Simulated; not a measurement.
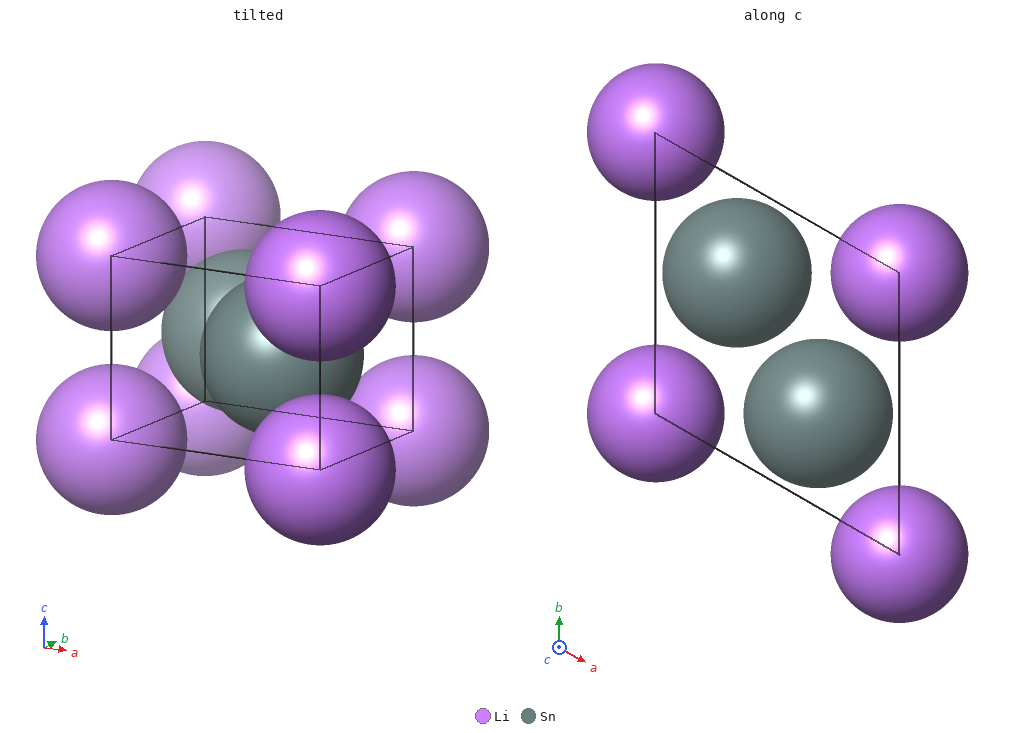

Drawn in the space-filling manner and seen slightly off an axis and along the c axis. Atoms at the boundary of the conventional unit cell (the box) are drawn once for each face, edge or corner they touch.

LiSn$_{2}$, AlB₂ type, space group P6/mmm (No. 191), a = 5.234 Å, b = 5.234 Å, c = 3.143 Å, α = 90.00°, β = 90.00°, γ = 120.00°. The cell started as a random cell made by a generator, so it need not be a real form of the compound. Earlier steps of the study, as a rule a relaxation of our own, may have changed the cell and positions, so they can lie some per cent off the listed ones. It was run through an electronic-structure code as a DFT input.

This one geometry was computed with an electronic-structure code (DFT, plane waves, PAW) at three levels of theory: r2SCAN, LDA and PBE.

> Which level gives the highest pressure at this volume, and what does that say about its equilibrium volume?

Highest: PBE (0.0 GPa), which points to the largest equilibrium volume. Lowest, with the smallest volume: LDA (-3.1 GPa). Levels within 0.5 GPa of each other can't be told apart.

> How does the band gap change with the level of theory?

All levels give a metal.

> Collect the results in a table.

| level | cutoff (eV) | k-mesh of the run's cell | gap (eV) | pressure (GPa) |
| --- | --- | --- | --- | --- |
| r2SCAN | 500 | 12×12×14 | metal | -1.2 |
| LDA | 420 | 12×12×14 | metal | -3.1 |
| PBE | 420 | 12×12×14 | metal | 0.0 |

Gaps are taken on the k-mesh, the band path or extra points of each run.

Wall time of the runs with 3 atoms in the input: LDA single point, 17 s; PBE single point, 19 s; r2SCAN single point, 28 s. They ran on one thread of AMD EPYC 9R45 (Zen 5). Launch command: `dft run input.yaml --threads 1 --pin off --max-ram 2560MiB --backend cpu --events-out ev --progress --plain --runs-dir out`. This isn't a like-for-like benchmark. The hosts were shared, so the times are rough. The program was a development build.
